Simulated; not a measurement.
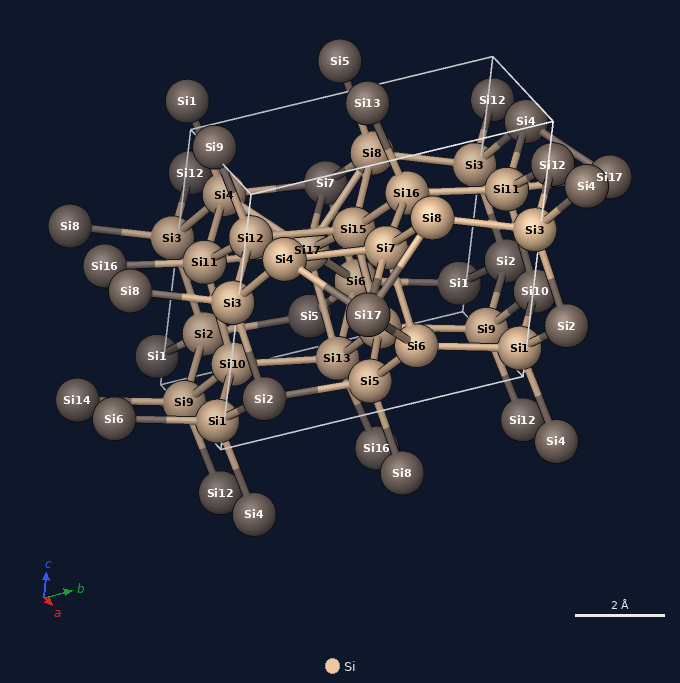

The structure as given in the input (ball-and-stick view of the cell of the calculation, seen slightly off an axis; neighbours outside the cell are drawn fainter; atoms are numbered from 1 in the order of the input). An atom can appear more than once, as a periodic image.

**Molecular dynamics of Si (part 1 of 4)**

- system: Si (defect cell, 17 atoms in the cell)
- method: DFT PBEsol, scalar-relativistic, plane waves, PAW, PAW set soft_1, no spin polarisation

It belongs to a series of runs on one base structure; here: dynamics from the last frame of the run before. Figures and captions count atoms from 1; the log counts them from 0 in places.

**Input**
```yaml
accuracy: low
crystal:
  lattice:
    - [0.0, 5.43, 5.43]
    - [5.43, 0.0, 5.43]
    - [5.43, 5.43, 0.0]
  atoms:
    - { symbol: Si, position: [-0.05602477, -0.01008034, 0.10012627] }
    - { symbol: Si, position: [0.0919316, 0.10674857, 0.19204095] }
    - { symbol: Si, position: [-0.02831842, -0.01220151, 0.57213347] }
    - { symbol: Si, position: [0.04783597, 0.1289909, 0.72071545] }
    - { symbol: Si, position: [-0.05887557, 0.49413278, 0.11229039] }
    - { symbol: Si, position: [0.04440045, 0.61430645, 0.24256845] }
    - { symbol: Si, position: [-0.09766345, 0.50399328, 0.62220375] }
    - { symbol: Si, position: [0.04209943, 0.61782902, 0.74192094] }
    - { symbol: Si, position: [0.46921097, -0.02039799, 0.05592297] }
    - { symbol: Si, position: [0.55690834, 0.10993834, 0.19055989] }
    - { symbol: Si, position: [0.43895443, -0.0010929, 0.59186807] }
    - { symbol: Si, position: [0.59045294, 0.11099014, 0.69483982] }
    - { symbol: Si, position: [0.45730173, 0.48610326, 0.08070771] }
    - { symbol: Si, position: [0.57982248, 0.58863188, 0.20497931] }
    - { symbol: Si, position: [0.43352196, 0.49506921, 0.57953357] }
    - { symbol: Si, position: [0.53041594, 0.63977925, 0.70330415] }
    - { symbol: Si, position: [0.26721151, 0.38554254, 0.4859476] }
basis:
  ecutwfc: 420.0
kpoints:
  mp_grid: { grid: [2, 2, 2] }
hamiltonian:
  xc: pbesol
  pseudopotentials: { kind: paw, paw: { folder: soft_1 } }
scf:
  occupations: { method: fermi_dirac, width: 0.02 }
  lower_state_search: "off"
md:
  timestep: 3.0
  n_steps: 300
  ensemble: nve
  temperature: 840.0
  initial_velocities: maxwell_boltzmann
  seed: 522519
```

Run as:
```bash
dft run input.yaml --threads 1 --pin off --max-ram 3072MiB --backend cpu --events-out ev --progress --plain --runs-dir out
```

**What the program printed**
```
Warning: md: disabling space-group detection — thermal motion breaks the input geometry's symmetry, so no spatial operation reduces the k-mesh or symmetrises the density; time reversal is kept, so that k and −k are solved as one point where they differ and the mesh holds both, and exact exchange and, on two spinor components, a DFT+U term hold to it where the run has them: on two components no moment then forms, and a state that bears one, which a typed moment (crystal.atoms[].spin; refused beside efield: under a hybrid functional) reaches, can lie lower, under hf by electronvolts; crystal.symmetry.detect: false (a key that needs symmetry detection or time reversal refuses this as the deck is read) with time_reversal: false beside it drops time reversal too
Warning: [file] the record states the generating functional pbe (its physics header spells it `PBE`), which answers neither for hamiltonian.xc's functional nor for the pbesol family's — results may be inconsistent (PPs are generated against a specific XC)
Engine: dft, aarch64-unknown-linux-gnu
Pseudopotentials: kind: paw
Pseudopotential: Si, paw, valence charge 4, recommended cutoff 420 eV (normal), [file]
Functional definition: PBEsol
  exchange = pbesol_x
  correlation = pbesol_c
Crystal: 17 atoms, lattice volume = 320.206 Å³
Basis set: ecut = 420 eV, 6231 PW (Γ), exchange–correlation on 108×108×108 points (8 copies of the dense FFT grid, shifted against one another)
Bands: 51, of which v1, the nominal top of the filled ones, is band 34 counted from 1 (33 counted from 0)
Symmetry: 1 space group operations
k-points: 8
Non-local potential: Si, projectors of the file, l = 0: 2, l = 1: 2, l = 2: 1
PAW form: soft (Blöchl's): semilocal exchange-correlation on the pseudo side does not see the compensation charge
PAW frozen core: Si, regenerated for the run's functional, and the local potential with it (the file was generated under x = pbe(κ = 0.804, μ = 0.2195149727645171), c = pbe(β = 0.06672455060314922))
PAW one-centre angular grid: Si, 110 points (default); XC on 64 Gauss nodes
Initial density: superposition of atomic densities (chi_scale 0.1, normalization cell)
Initial wavefunctions: pseudopotential atomic-orbital guess
Functional: x = pbesol(κ = 0.804, μ = 0.12345679012345678), c = pbesol(β = 0.046)
SCF iter   1: F=—  HF=-10562.318041 eV  |F-HF|=—  |Δ(HF+E_count)|=         —  Δρ=4.49e-2  dr2=6.29e0  ethr=3.10e-3  ⟨swp⟩=9.1  Hψ=2379  notcnv=0  defer=23
preconditioner: auto → Resta (q_TF=auto, 2.107 Å⁻¹)  ε∞=5.6  [insulator: Δε(μ)=0.064 eV  Ē_g=8.014 eV  σ=0.020 eV  W_gap=0.66  n_scr=58 (ndim 8)  ℏωp=17.1 eV  f_vac=0.000  D(μ)=5.57/eV (n_scr^D=26)  ε∞_Penn≈5.6]
SCF iter   2: F=—  HF=-10560.976916 eV  |F-HF|=—  |Δ(HF+E_count)|=    1.34e0  Δρ=2.53e-2  dr2=2.00e0  ethr=3.10e-3  ⟨swp⟩=2.0  Hψ=521  notcnv=0  defer=73
preconditioner: auto → Kerker (q_TF=auto, 2.107 Å⁻¹)  [metal: Δε(μ)=0.054 eV  Ē_g=7.946 eV  σ=0.020 eV  W_gap=0.44  n_scr=58 (ndim 8)  ℏωp=17.1 eV  f_vac=0.000  D(μ)=9.25/eV (n_scr^D=58)]
SCF iter   3: F=—  HF=-10560.393774 eV  |F-HF|=—  |Δ(HF+E_count)|=   5.83e-1  Δρ=2.57e-3  dr2=4.09e-2  ethr=2.95e-3  ⟨swp⟩=2.9  Hψ=640  notcnv=0  defer=73
SCF iter   4: F=—  HF=-10560.396468 eV  |F-HF|=—  |Δ(HF+E_count)|=   2.69e-3  Δρ=6.68e-4  dr2=3.51e-3  ethr=6.02e-5  ⟨swp⟩=3.0  Hψ=589  notcnv=0  defer=78
SCF iter   5: F=—  HF=-10560.396464 eV  |F-HF|=—  |Δ(HF+E_count)|=   3.36e-6  Δρ=2.23e-4  dr2=2.53e-4  ethr=5.16e-6  ⟨swp⟩=2.0  Hψ=495  notcnv=0  defer=78
SCF iter   6: F=—  HF=-10560.396594 eV  |F-HF|=—  |Δ(HF+E_count)|=   1.29e-4  Δρ=3.90e-5  dr2=1.06e-5  ethr=3.72e-7  ⟨swp⟩=2.1  Hψ=582  notcnv=0  defer=78
SCF iter   7: F=—  HF=-10560.396554 eV  |F-HF|=—  |Δ(HF+E_count)|=   3.98e-5  Δρ=1.09e-5  dr2=1.15e-6  ethr=1.56e-8  ⟨swp⟩=2.9  Hψ=714  notcnv=0  defer=78
SCF iter   8: F=—  HF=-10560.396554 eV  |F-HF|=—  |Δ(HF+E_count)|=   2.68e-8  Δρ=2.84e-6  dr2=5.47e-8  ethr=1.69e-9  ⟨swp⟩=2.8  Hψ=584  notcnv=0  defer=78
SCF iter   9: F=-10560.396554 eV  HF=-10560.396554 eV  |F-HF|=5.28e-11  |Δ(HF+E_count)|=   2.86e-9  Δρ=4.42e-7  dr2=9.30e-10  ethr=2.50e-11  ⟨swp⟩=4.9  Hψ=1278  notcnv=0
SCF 1 converged in 9 iterations: F = -10560.396554 eV  dr2 = 9.30e-10
  greatest PAW one-centre occupation: 0.708 electrons in one spin orbital (limit 2), on the Si atom at site 16 (counted from 0), in its partial waves of l = 0
md step     0: t =     0.00 fs  T =   840.0 K  F+E_penalty+E_count = -10560.39655376 eV  E_kin = 1.737254 eV  conserved = -10558.65929937 eV  (9 SCF iters)
Initial density: handed on by an earlier stage of this run
Initial wavefunctions: those handed on with the density
iter 1 solved again at ethr=3.55e-5 eV; its pass at ethr=3.10e-3 eV (dr2=2.41e-2 eV) is discarded
SCF iter   1: F=—  HF=-10560.368720 eV  |F-HF|=—  |Δ(HF+E_count)|=         —  Δρ=2.50e-3  dr2=2.93e-2  ethr=3.55e-5  ⟨swp⟩=5.6  Hψ=2482  notcnv=0
preconditioner: auto → Kerker (q_TF=auto, 2.107 Å⁻¹)  [metal: Δε(μ)=0.027 eV  Ē_g=7.872 eV  σ=0.020 eV  W_gap=0.33  n_scr=58 (ndim 8)  ℏωp=17.1 eV  f_vac=0.000  D(μ)=8.42/eV (n_scr^D=58)]
SCF iter   2: F=—  HF=-10560.363024 eV  |F-HF|=—  |Δ(HF+E_count)|=   5.70e-3  Δρ=1.38e-3  dr2=8.42e-3  ethr=3.55e-5  ⟨swp⟩=1.0  Hψ=408  notcnv=0
SCF iter   3: F=—  HF=-10560.360803 eV  |F-HF|=—  |Δ(HF+E_count)|=   2.22e-3  Δρ=1.21e-4  dr2=6.45e-5  ethr=1.24e-5  ⟨swp⟩=3.0  Hψ=764  notcnv=0
SCF iter   4: F=—  HF=-10560.360807 eV  |F-HF|=—  |Δ(HF+E_count)|=   4.24e-6  Δρ=3.37e-5  dr2=8.17e-6  ethr=9.48e-8  ⟨swp⟩=2.1  Hψ=674  notcnv=0
SCF iter   5: F=—  HF=-10560.360761 eV  |F-HF|=—  |Δ(HF+E_count)|=   4.56e-5  Δρ=9.32e-6  dr2=6.81e-7  ethr=1.20e-8  ⟨swp⟩=2.0  Hψ=580  notcnv=0
SCF iter   6: F=-10560.360761 eV  HF=-10560.360761 eV  |F-HF|=1.20e-10  |Δ(HF+E_count)|=   5.67e-8  Δρ=1.67e-6  dr2=1.56e-8  ethr=2.50e-11  ⟨swp⟩=3.8  Hψ=1752  notcnv=0
SCF 2 converged in 6 iterations: F = -10560.360761 eV  dr2 = 1.56e-8
md step     1: t =     3.00 fs  T =   823.0 K  F+E_penalty+E_count = -10560.36076136 eV  E_kin = 1.702139 eV  conserved = -10558.65862187 eV  (6 SCF iters)
[... from here on the SCF iterations and repeated set-up lines of each step are left out, up to the last step ...]
SCF 3 converged in 7 iterations: F = -10560.327962 eV  dr2 = 1.23e-9
md step     2: t =     6.00 fs  T =   807.3 K  F+E_penalty+E_count = -10560.32796190 eV  E_kin = 1.669729 eV  conserved = -10558.65823323 eV  (7 SCF iters)
md step     3: t =     9.00 fs  T =   796.1 K  F+E_penalty+E_count = -10560.30466796 eV  E_kin = 1.646427 eV  conserved = -10558.65824080 eV  (7 SCF iters)
md step     4: t =    12.00 fs  T =   789.1 K  F+E_penalty+E_count = -10560.29057203 eV  E_kin = 1.631940 eV  conserved = -10558.65863167 eV  (7 SCF iters)
md step     5: t =    15.00 fs  T =   783.5 K  F+E_penalty+E_count = -10560.27945348 eV  E_kin = 1.620441 eV  conserved = -10558.65901203 eV  (5 SCF iters)
md step     6: t =    18.00 fs  T =   776.5 K  F+E_penalty+E_count = -10560.26499627 eV  E_kin = 1.606011 eV  conserved = -10558.65898558 eV  (5 SCF iters)
md step     7: t =    21.00 fs  T =   767.9 K  F+E_penalty+E_count = -10560.24671922 eV  E_kin = 1.588232 eV  conserved = -10558.65848715 eV  (5 SCF iters)
md step     8: t =    24.00 fs  T =   760.8 K  F+E_penalty+E_count = -10560.23115202 eV  E_kin = 1.573423 eV  conserved = -10558.65772862 eV  (5 SCF iters)
md step     9: t =    27.00 fs  T =   759.2 K  F+E_penalty+E_count = -10560.22757086 eV  E_kin = 1.570185 eV  conserved = -10558.65738607 eV  (5 SCF iters)
md step    10: t =    30.00 fs  T =   764.2 K  F+E_penalty+E_count = -10560.23841795 eV  E_kin = 1.580495 eV  conserved = -10558.65792337 eV  (7 SCF iters)
md step    11: t =    33.00 fs  T =   771.1 K  F+E_penalty+E_count = -10560.25363476 eV  E_kin = 1.594728 eV  conserved = -10558.65890634 eV  (5 SCF iters)
md step    12: t =    36.00 fs  T =   772.4 K  F+E_penalty+E_count = -10560.25697655 eV  E_kin = 1.597379 eV  conserved = -10558.65959721 eV  (5 SCF iters)
md step    13: t =    39.00 fs  T =   762.5 K  F+E_penalty+E_count = -10560.23650162 eV  E_kin = 1.576965 eV  conserved = -10558.65953621 eV  (5 SCF iters)
md step    14: t =    42.00 fs  T =   741.0 K  F+E_penalty+E_count = -10560.19136685 eV  E_kin = 1.532552 eV  conserved = -10558.65881452 eV  (5 SCF iters)
md step    15: t =    45.00 fs  T =   712.5 K  F+E_penalty+E_count = -10560.13133537 eV  E_kin = 1.473551 eV  conserved = -10558.65778438 eV  (6 SCF iters)
md step    16: t =    48.00 fs  T =   684.7 K  F+E_penalty+E_count = -10560.07254444 eV  E_kin = 1.416045 eV  conserved = -10558.65649930 eV  (5 SCF iters)
md step    17: t =    51.00 fs  T =   666.5 K  F+E_penalty+E_count = -10560.03424358 eV  E_kin = 1.378429 eV  conserved = -10558.65581504 eV  (5 SCF iters)
md step    18: t =    54.00 fs  T =   663.2 K  F+E_penalty+E_count = -10560.02786204 eV  E_kin = 1.371653 eV  conserved = -10558.65620896 eV  (6 SCF iters)
md step    19: t =    57.00 fs  T =   673.3 K  F+E_penalty+E_count = -10560.04967385 eV  E_kin = 1.392544 eV  conserved = -10558.65712996 eV  (5 SCF iters)
md step    20: t =    60.00 fs  T =   690.9 K  F+E_penalty+E_count = -10560.08700607 eV  E_kin = 1.428965 eV  conserved = -10558.65804147 eV  (7 SCF iters)
md step    21: t =    63.00 fs  T =   709.9 K  F+E_penalty+E_count = -10560.12674519 eV  E_kin = 1.468127 eV  conserved = -10558.65861789 eV  (5 SCF iters)
md step    22: t =    66.00 fs  T =   726.2 K  F+E_penalty+E_count = -10560.16071139 eV  E_kin = 1.501977 eV  conserved = -10558.65873460 eV  (5 SCF iters)
md step    23: t =    69.00 fs  T =   739.3 K  F+E_penalty+E_count = -10560.18761673 eV  E_kin = 1.529094 eV  conserved = -10558.65852297 eV  (5 SCF iters)
md step    24: t =    72.00 fs  T =   750.1 K  F+E_penalty+E_count = -10560.21006200 eV  E_kin = 1.551425 eV  conserved = -10558.65863677 eV  (6 SCF iters)
md step    25: t =    75.00 fs  T =   759.2 K  F+E_penalty+E_count = -10560.22862677 eV  E_kin = 1.570113 eV  conserved = -10558.65851345 eV  (5 SCF iters)
md step    26: t =    78.00 fs  T =   767.5 K  F+E_penalty+E_count = -10560.24561267 eV  E_kin = 1.587276 eV  conserved = -10558.65833683 eV  (5 SCF iters)
md step    27: t =    81.00 fs  T =   775.7 K  F+E_penalty+E_count = -10560.26303411 eV  E_kin = 1.604371 eV  conserved = -10558.65866320 eV  (5 SCF iters)
md step    28: t =    84.00 fs  T =   781.3 K  F+E_penalty+E_count = -10560.27549414 eV  E_kin = 1.615813 eV  conserved = -10558.65968149 eV  (5 SCF iters)
md step    29: t =    87.00 fs  T =   777.5 K  F+E_penalty+E_count = -10560.26859088 eV  E_kin = 1.607983 eV  conserved = -10558.66060825 eV  (5 SCF iters)
md step    30: t =    90.00 fs  T =   757.0 K  F+E_penalty+E_count = -10560.22713190 eV  E_kin = 1.565625 eV  conserved = -10558.66150646 eV  (7 SCF iters)
md step    31: t =    93.00 fs  T =   714.2 K  F+E_penalty+E_count = -10560.13867159 eV  E_kin = 1.477071 eV  conserved = -10558.66160103 eV  (6 SCF iters)
md step    32: t =    96.00 fs  T =   650.3 K  F+E_penalty+E_count = -10560.00468807 eV  E_kin = 1.344933 eV  conserved = -10558.65975460 eV  (6 SCF iters)
md step    33: t =    99.00 fs  T =   578.7 K  F+E_penalty+E_count = -10559.85360002 eV  E_kin = 1.196881 eV  conserved = -10558.65671951 eV  (5 SCF iters)
md step    34: t =   102.00 fs  T =   520.9 K  F+E_penalty+E_count = -10559.73127863 eV  E_kin = 1.077347 eV  conserved = -10558.65393168 eV  (5 SCF iters)
md step    35: t =   105.00 fs  T =   496.5 K  F+E_penalty+E_count = -10559.67963521 eV  E_kin = 1.026860 eV  conserved = -10558.65277570 eV  (5 SCF iters)
md step    36: t =   108.00 fs  T =   513.5 K  F+E_penalty+E_count = -10559.71565384 eV  E_kin = 1.061904 eV  conserved = -10558.65374979 eV  (5 SCF iters)
md step    37: t =   111.00 fs  T =   564.7 K  F+E_penalty+E_count = -10559.82406394 eV  E_kin = 1.167966 eV  conserved = -10558.65609843 eV  (5 SCF iters)
md step    38: t =   114.00 fs  T =   633.1 K  F+E_penalty+E_count = -10559.96794559 eV  E_kin = 1.309276 eV  conserved = -10558.65866970 eV  (5 SCF iters)
md step    39: t =   117.00 fs  T =   698.7 K  F+E_penalty+E_count = -10560.10579971 eV  E_kin = 1.445005 eV  conserved = -10558.66079451 eV  (5 SCF iters)
md step    40: t =   120.00 fs  T =   744.9 K  F+E_penalty+E_count = -10560.20273571 eV  E_kin = 1.540573 eV  conserved = -10558.66216241 eV  (7 SCF iters)
md step    41: t =   123.00 fs  T =   760.7 K  F+E_penalty+E_count = -10560.23587923 eV  E_kin = 1.573274 eV  conserved = -10558.66260483 eV  (5 SCF iters)
md step    42: t =   126.00 fs  T =   742.5 K  F+E_penalty+E_count = -10560.19755299 eV  E_kin = 1.535523 eV  conserved = -10558.66202957 eV  (5 SCF iters)
md step    43: t =   129.00 fs  T =   694.5 K  F+E_penalty+E_count = -10560.09689422 eV  E_kin = 1.436409 eV  conserved = -10558.66048560 eV  (4 SCF iters)
md step    44: t =   132.00 fs  T =   628.7 K  F+E_penalty+E_count = -10559.95869818 eV  E_kin = 1.300344 eV  conserved = -10558.65835426 eV  (4 SCF iters)
md step    45: t =   135.00 fs  T =   561.4 K  F+E_penalty+E_count = -10559.81731293 eV  E_kin = 1.161079 eV  conserved = -10558.65623391 eV  (5 SCF iters)
md step    46: t =   138.00 fs  T =   508.4 K  F+E_penalty+E_count = -10559.70640681 eV  E_kin = 1.051467 eV  conserved = -10558.65494023 eV  (5 SCF iters)
md step    47: t =   141.00 fs  T =   480.3 K  F+E_penalty+E_count = -10559.64790776 eV  E_kin = 0.993310 eV  conserved = -10558.65459803 eV  (6 SCF iters)
md step    48: t =   144.00 fs  T =   480.8 K  F+E_penalty+E_count = -10559.64933391 eV  E_kin = 0.994460 eV  conserved = -10558.65487404 eV  (5 SCF iters)
md step    49: t =   147.00 fs  T =   508.5 K  F+E_penalty+E_count = -10559.70722966 eV  E_kin = 1.051572 eV  conserved = -10558.65565813 eV  (6 SCF iters)
md step    50: t =   150.00 fs  T =   556.9 K  F+E_penalty+E_count = -10559.80867032 eV  E_kin = 1.151690 eV  conserved = -10558.65698018 eV  (7 SCF iters)
md step    51: t =   153.00 fs  T =   615.5 K  F+E_penalty+E_count = -10559.93158956 eV  E_kin = 1.272937 eV  conserved = -10558.65865271 eV  (5 SCF iters)
md step    52: t =   156.00 fs  T =   671.1 K  F+E_penalty+E_count = -10560.04823255 eV  E_kin = 1.387967 eV  conserved = -10558.66026578 eV  (4 SCF iters)
md step    53: t =   159.00 fs  T =   710.9 K  F+E_penalty+E_count = -10560.13175812 eV  E_kin = 1.470337 eV  conserved = -10558.66142092 eV  (4 SCF iters)
```

Cost: a run of the PBEsol dynamics calculation behind this (17 atoms in its input) took 19 min of wall time on one thread of Arm Neoverse V2, with a peak memory of 0.59 GiB. The host was shared, so the time is rough. The program was a development build.
